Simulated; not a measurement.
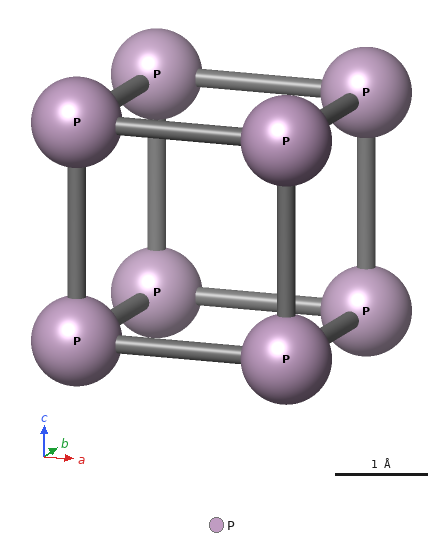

**Figure 1.** The structure (ball-and-stick view of the cell of the calculation, seen slightly off an axis).

## Band-structure calculation of P

- system: P (Pm-3m, 1 atom in the cell)
- method: DFT, PBE, all-electron LAPW, scalar-relativistic, no spin polarisation

The input:
```yaml
crystal:
  lattice:
    - [2.4434123645, 0.0, 0.0]
    - [0.0, 2.4434123645, 0.0]
    - [0.0, 0.0, 2.4434123645]
  atoms:
    - { symbol: P, position: [0.0, 0.0, 0.0] }
kpoints:
  mp_grid: { grid: [17, 17, 17] }
  band_path:
    path:
      - [0.0, 0.0, 0.0]
      - [0.0, 0.5, 0.0]
      - [0.5, 0.5, 0.0]
      - [0.0, 0.0, 0.0]
      - [0.5, 0.5, 0.5]
      - [0.0, 0.5, 0.0]
      - [0.5, 0.5, 0.5]
      - [0.5, 0.5, 0.0]
    npoints: 14
scf:
  occupations: { method: fermi_dirac, width: 0.1 }
hamiltonian:
  xc: pbe
  pseudopotentials: { kind: all_electron, lapw: { basis_error: 0.001 } }
output:
  forces: true
  stress: true
  eigenvalues: true
  populations: true
  dos: { projected: true, de: 0.2, e_range: [-14, 8] }
```

Run on 1 thread of Intel Xeon @ 2.90GHz (Ice Lake), 64 GiB of memory available, shared host.

Run as:
```bash
dft run input.yaml --threads 1 --pin off --max-ram 2048MiB --backend cpu --events-out ev --progress --plain --runs-dir out
```

Log:
```
P: projections on atomic orbitals take those of the free atom 1s2 2s2 2p6 3s2 3p3, of charge +0.00 (hamiltonian.pseudopotentials.projection_atoms)
LAPW: plane waves up to 6.987 Å⁻¹, error target 1.0e-3 eV per atom; small_component_spin mean_spin; P in spheres of 1.222 Å, 13 of its electrons in bands, Dirac shells [] (how accurate: hamiltonian.pseudopotentials.lapw.basis_error, Limitations)
Engine: dft, x86_64-unknown-linux-gnu
Pseudopotentials: kind: all_electron
Pseudopotential: P, LAPW, valence charge 13, lapw/all_electron/scalar/gaussian/P, Koelling and Harmon's equation, gaussian nucleus
Functional definition: PBE
  parameter kappa = 0.804
  parameter beta = 0.06672455060314922
  exchange = pbe_x(kappa = kappa, mu = beta*pi^2/3)
  correlation = pbe_c(beta = beta)
Crystal: 1 atoms, lattice volume = 14.588 Å³
Basis set: ecut = 185.9743249181644 eV, 81 PW (Γ), exchange–correlation at level 2
Bands: 11, of which v1, the nominal top of the filled ones, is band 7 counted from 1 (6 counted from 0)
Symmetry: 48 space group operations
Space group: Pm-3m (ITA 221), of the structure as read, at distance tolerance 2.4e-5 Å
k-points: 165 of 4913
Non-local potential: P, projectors of the file, none
Initial density: superposition of atomic densities (chi_scale 0.1, normalization cell)
Initial wavefunctions: plane waves of lowest kinetic energy (no species holds an atomic orbital)
Functional: x = pbe(κ = 0.804, μ = 0.2195149727645171), c = pbe(β = 0.06672455060314922)
iter 1 solved again at ethr=4.59e-4 eV; its pass at ethr=1.00e-1 eV (dr2=5.96e-2 eV) is discarded
SCF iter   1: F=—  HF=-9308.882651 eV  |F-HF|=—  |Δ(HF+E_count)|=         —  Δρ=2.44e-2  dr2=5.95e-2  ethr=4.59e-4  ⟨swp⟩=2.7  Hψ=12996  notcnv=0
preconditioner: auto → none  [metal: Δε(μ)=0.039 eV  Ē_g=15.786 eV  σ=0.100 eV  W_gap=0.10  n_scr=6 (ndim 8)  ℏωp=21.7 eV  f_vac=0.000  D(μ)=0.25/eV (n_scr^D=0)  sad-step TF]
SCF iter   2: F=—  HF=-9308.885448 eV  |F-HF|=—  |Δ(HF+E_count)|=   2.80e-3  Δρ=1.65e-2  dr2=3.16e-2  ethr=4.58e-4  ⟨swp⟩=2.0  Hψ=4870  notcnv=0
iter 3 solved again at ethr=7.91e-7 eV; its pass at ethr=2.43e-4 eV (dr2=1.03e-4 eV) is discarded
SCF iter   3: F=—  HF=-9308.887490 eV  |F-HF|=—  |Δ(HF+E_count)|=   2.04e-3  Δρ=8.90e-4  dr2=1.03e-4  ethr=7.91e-7  ⟨swp⟩=2.0  Hψ=8448  notcnv=0
SCF iter   4: F=—  HF=-9308.887575 eV  |F-HF|=—  |Δ(HF+E_count)|=   8.51e-5  Δρ=2.80e-4  dr2=7.60e-6  ethr=7.89e-7  ⟨swp⟩=2.7  Hψ=5000  notcnv=0
SCF iter   5: F=—  HF=-9308.887592 eV  |F-HF|=—  |Δ(HF+E_count)|=   1.72e-5  Δρ=3.95e-5  dr2=1.80e-7  ethr=5.84e-8  ⟨swp⟩=3.0  Hψ=5216  notcnv=0
SCF iter   6: F=-9308.887593 eV  HF=-9308.887593 eV  |F-HF|=3.35e-9  |Δ(HF+E_count)|=   2.73e-7  Δρ=4.72e-6  dr2=2.49e-9  ethr=1.39e-9  ⟨swp⟩=3.0  Hψ=5240  notcnv=0
SCF 1 converged in 6 iterations: F = -9308.887593 eV  dr2 = 2.49e-9
```

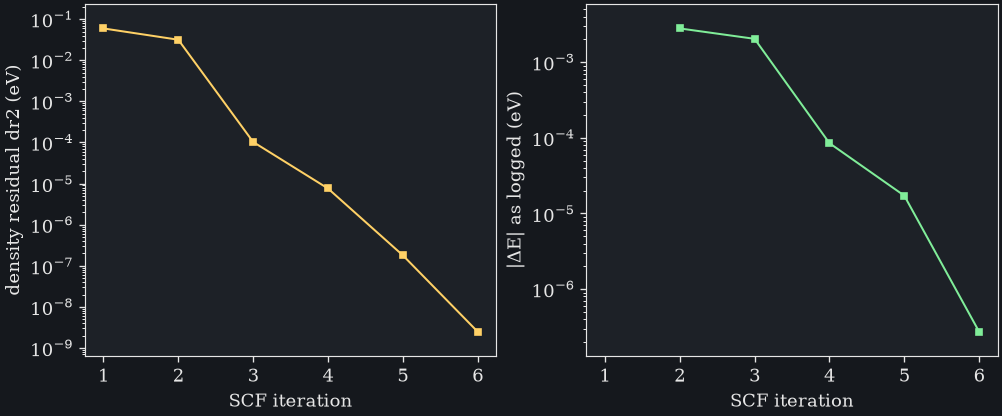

**Figure 2.** Convergence of the self-consistent field: density residual dr2 and size of the energy change against the SCF iteration. The residual falls at every step.

```
NSCF: frozen V_eff on 99 k-points
SCF converged after 6 iterations
Free energy (F): -9308.887593 eV
Harris-Foulkes:  -9308.887593 eV  (|F-HF|=3.35e-9)
Internal energy: -9308.879044 eV  (E = F + TS)
E sigma→0 (E₀):  -9308.883318 eV
Entropy (-TS):   -0.008549 eV (-8.549 meV/atom)
Fermi energy:    12.279066 eV
--- Per-component energies (eV) ---
  E_band       = -930.316513
  E_kinetic    = 9341.706569
  E_xc         = -632.022904
  E_electrostatic = -18018.562709  (all electrons and nuclei)
  E_smearing   = -0.008549  (= −TS)
  E_closure    = 0.000000  (closes the sum)
  E_atoms      = -9303.624264  (free atoms, spherical and without spin; not in F)
  Σ components = -9308.887593   (vs F -9308.887593, Δ=0.00e0)
  Basis errors (estimates in eV, not in F): energy 5.5e-4 per atom: plane waves 5.2e-4 (3.1e-4 summed), levels above the bands 1.5e-51, relativity 3.0e-8, radial functions 2.6e-5, core shells 2.9e-16; eigenvalues (radial functions only) 1.4e-5; not estimated: angular momenta, meshes, grids; target (lapw.basis_error) 1.0e-3; muffin-tin radii P 1.222 Å
--- Forces (eV/Å), atoms counted from 1 ---
  atom   1  P     -0.00000000    -0.00000000    -0.00000000
  max |Σ_I F_I| component: 5.26e-31 eV/Å
--- Stress (GPa, compression-positive) ---
        0.024104       0.000000       0.000000
        0.000000       0.024104       0.000000
        0.000000       0.000000       0.024104
  P = ⅓ Tr σ = 0.0241 GPa (0.241 kbar)
--- Band table (eV; the first three rows and the last of 165) ---
  k-point 0: bands = ["-156.9237", "-107.4172", "-107.4172", "-107.4172", "-4.1458", "17.3517", "17.3517", "17.3517", "19.0663", "19.0663", "26.5944"]
  k-point 1: bands = ["-156.9237", "-107.4174", "-107.4172", "-107.4172", "-4.0669", "15.8707", "17.4136", "17.4136", "19.1282", "20.4447", "26.8653"]
  k-point 2: bands = ["-156.9236", "-107.4178", "-107.4172", "-107.4172", "-3.8310", "13.7845", "17.5977", "17.5977", "19.3111", "22.1666", "27.7172"]
  k-point 164: bands = ["-156.9222", "-107.4212", "-107.4212", "-107.4212", "9.1798", "10.1471", "10.1471", "11.4580", "17.0718", "17.1204", "17.1204"]
--- Löwdin populations: 1 site ---
  site symbol       q [e]
     0      P     14.9206
  spilling = 0.005293 (of n_electrons = 15.000000)
```

File dos.tsv:
```
# E-E_F[eV]	g_bin_mean(E)[states/eV]	N(E)
# format = dft-dos/2
# fermi_ev = 12.279066
# fermi_mp_grid = 17 17 17
# fermi_mp_shift = 0 0 0
# tetrahedron_fermi_ev = 12.343918
# g_bin_mean(E): the states in a bin one row spacing wide, centred on E, divided by that spacing. States that the method places at a single energy (under output.dos.method: tetrahedron, those of a tetrahedron whose four corners have one energy) are counted whole in the row whose bin holds that energy (on the edge of two bins, in the lower row). The sum of g_bin_mean over a run of rows, times the row spacing, is the number of states from half a spacing under the first of them to half a spacing over the last (a plain sum, not the trapezoid rule).
-14.000000	1.892809e-1	8.292788e0
-13.800000	1.992460e-1	8.331628e0
-13.600000	2.093203e-1	8.372499e0
-13.400000	2.191609e-1	8.415341e0
-13.200000	2.293166e-1	8.460176e0
-13.000000	2.399570e-1	8.507093e0
-12.800000	2.528474e-1	8.556223e0
-12.600000	2.700832e-1	8.608491e0
-12.400000	2.877800e-1	8.664283e0
-12.200000	3.263273e-1	8.723775e0
-12.000000	3.436996e-1	8.793082e0
-11.800000	3.323943e-1	8.861094e0
-11.600000	3.241045e-1	8.926560e0
-11.400000	3.116589e-1	8.990280e0
-11.200000	3.018392e-1	9.051529e0
-11.000000	2.934051e-1	9.111107e0
-10.800000	2.811397e-1	9.168550e0
-10.600000	2.718755e-1	9.223814e0
-10.400000	2.633015e-1	9.277340e0
-10.200000	2.528904e-1	9.329035e0
-10.000000	2.426477e-1	9.378529e0
-9.800000	2.336800e-1	9.426146e0
-9.600000	2.249263e-1	9.472005e0
-9.400000	2.154429e-1	9.516096e0
-9.200000	2.053827e-1	9.558145e0
-9.000000	1.962859e-1	9.598293e0
-8.800000	1.875075e-1	9.636673e0
-8.600000	1.787794e-1	9.673296e0
-8.400000	2.072705e-1	9.709178e0
-8.200000	2.397910e-1	9.755747e0
-8.000000	2.504747e-1	9.805025e0
-7.800000	2.721259e-1	9.856785e0
-7.600000	2.750775e-1	9.912584e0
-7.400000	2.761916e-1	9.967484e0
-7.200000	2.788273e-1	1.002291e1
-7.000000	2.847799e-1	1.007919e1
-6.800000	2.950562e-1	1.013709e1
-6.600000	3.057284e-1	1.019716e1
-6.400000	3.178946e-1	1.025945e1
-6.200000	3.331786e-1	1.032452e1
-6.000000	3.512604e-1	1.039290e1
-5.800000	3.701975e-1	1.046503e1
-5.600000	3.922635e-1	1.054115e1
-5.400000	4.512860e-1	1.062461e1
-5.200000	5.100863e-1	1.072017e1
-5.000000	5.180260e-1	1.082432e1
-4.800000	4.921491e-1	1.092656e1
-4.600000	4.754876e-1	1.102309e1
-4.400000	4.817747e-1	1.111810e1
-4.200000	4.700894e-1	1.121432e1
-4.000000	4.675349e-1	1.130645e1
-3.800000	4.597850e-1	1.140054e1
-3.600000	4.481788e-1	1.149117e1
-3.400000	4.550232e-1	1.158039e1
-3.200000	4.478561e-1	1.167193e1
-3.000000	4.429590e-1	1.176050e1
-2.800000	4.536100e-1	1.185122e1
-2.600000	4.308214e-1	1.193926e1
-2.400000	4.193800e-1	1.202394e1
-2.200000	4.456337e-1	1.210964e1
-2.000000	4.789469e-1	1.220203e1
-1.800000	4.603261e-1	1.229717e1
-1.600000	4.391277e-1	1.238762e1
-1.400000	4.119605e-1	1.247234e1
-1.200000	3.992738e-1	1.255430e1
-1.000000	3.577924e-1	1.262909e1
-0.800000	3.495082e-1	1.269967e1
-0.600000	3.658030e-1	1.277060e1
-0.400000	3.753685e-1	1.284534e1
-0.200000	3.356926e-1	1.291767e1
0.000000	3.044698e-1	1.298038e1
0.200000	3.033193e-1	1.304058e1
0.400000	3.034881e-1	1.310197e1
0.600000	2.994066e-1	1.316179e1
0.800000	3.263390e-1	1.322630e1
1.000000	3.135533e-1	1.328754e1
1.200000	3.228922e-1	1.335113e1
1.400000	3.760004e-1	1.342142e1
1.600000	3.676843e-1	1.349649e1
1.800000	3.960716e-1	1.357142e1
2.000000	4.105844e-1	1.365311e1
2.200000	4.284503e-1	1.373654e1
2.400000	4.478324e-1	1.382489e1
2.600000	4.673324e-1	1.391653e1
2.800000	4.786811e-1	1.401071e1
3.000000	4.788589e-1	1.410733e1
3.200000	4.609288e-1	1.420037e1
3.400000	4.772380e-1	1.429398e1
3.600000	5.047013e-1	1.439315e1
3.800000	5.053414e-1	1.449381e1
4.000000	4.992168e-1	1.459429e1
4.200000	5.161040e-1	1.469510e1
4.400000	5.592540e-1	1.480167e1
4.600000	5.893593e-1	1.491728e1
4.800000	6.031778e-1	1.503698e1
5.000000	6.121998e-1	1.515840e1
5.200000	6.373402e-1	1.528372e1
5.400000	6.422320e-1	1.541191e1
5.600000	6.334813e-1	1.553960e1
5.800000	6.189138e-1	1.566504e1
6.000000	6.171484e-1	1.578828e1
6.200000	6.133078e-1	1.591190e1
6.400000	5.942624e-1	1.603234e1
6.600000	5.955051e-1	1.615065e1
6.800000	6.000812e-1	1.627074e1
7.000000	6.120600e-1	1.639166e1
7.200000	6.056967e-1	1.651420e1
7.400000	5.861649e-1	1.663434e1
7.600000	5.463981e-1	1.674694e1
7.800000	5.171397e-1	1.685271e1
8.000000	4.746505e-1	1.695146e1
```

File populations.tsv:
```
# site	symbol	l	j	q
# orbitals = lowdin
# n_electrons = 15.000000
# spilling = 0.005293
# projection_atom_P: 1s2 2s2 2p6 3s2 3p3
0	P	0_1S	-	1.999942
0	P	0_2S	-	1.995436
0	P	0_3S	-	1.622504
0	P	1_2P	-	5.998670
0	P	1_3P	-	3.304056
```

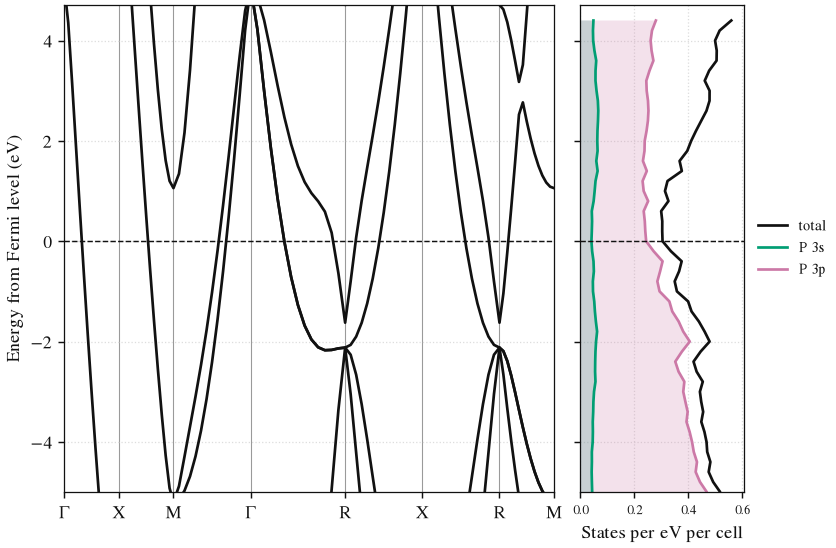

**Figure 3.** Band structure along Γ–X–M–Γ–R–X–R–M and density of states (projected on atomic shells), with energies from the Fermi level. Bands cross the Fermi level: a metal at this level of theory.

Key numbers:

- outcome: converged
- space group (tolerance 0.01 Å): Pm-3m (221)
- electrons in bands (core shells apart): 13
- free energy: −9308.8876 eV
- Fermi energy: 12.279 eV
- pressure: 0.02 GPa
- electronic character: metal
- largest force (length of the vector): under 0.001 eV/Å
- wall time: 5.8 s
- peak memory: 0.27 GiB
